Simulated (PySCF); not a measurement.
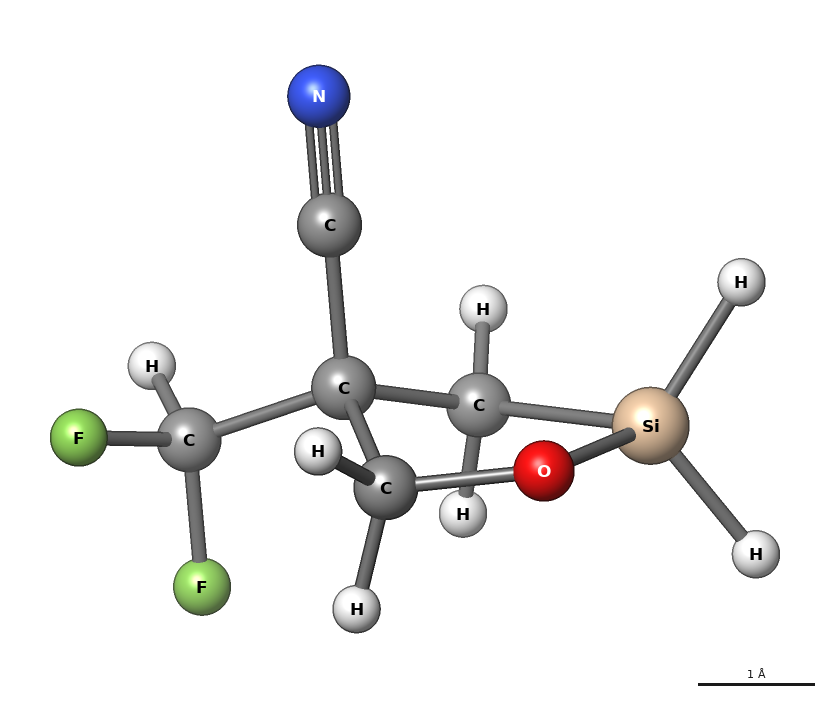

Multiple sticks mark multiple bonds (one Kekulé form).

The geometry was computed by an optimisation with PBE0-D3(BJ)/def2-SVP. No frequency run is at hand to confirm it as a minimum.

What is the molecular formula?

Answer. C₅H₇F₂NOSi, 17 atoms: 5 carbon, 7 hydrogen, 2 fluorine, 1 nitrogen, 1 oxygen and 1 silicon.

Name some functional groups or characteristic bonds that it holds.

Answer. Among them: nitrile, C–F bond, Si–H bond, Si–O bond.

The PBE0-D3(BJ)/def2-SVP geometry optimisation behind this (17 atoms in its input) took 2.7 min on one thread of Arm Neoverse V1, with a peak memory of 0.76 GiB. The host was shared with other jobs, which can slow a run.
